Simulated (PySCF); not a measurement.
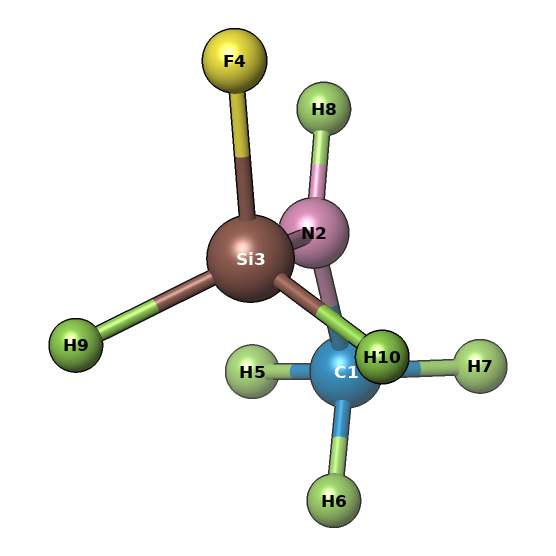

N2 lies behind Si3. The molecule seen a little off the Si3–N2 bond, Si3 in front. Distant atoms are faded towards the background colour. Computed geometry: PBE0-D3(BJ)/def2-SVP optimisation. No frequency run is at hand to confirm it as a minimum.

> What is the torsion angle F4–Si3–N2–C1? The sign is positive where the front bond must turn clockwise to cover the back bond.

180°, antiperiplanar (anti).

Cost: the PBE0-D3(BJ)/def2-SVP geometry optimisation behind this (10 atoms in its input) took 12 s (wall time) on one thread (processor not recorded).
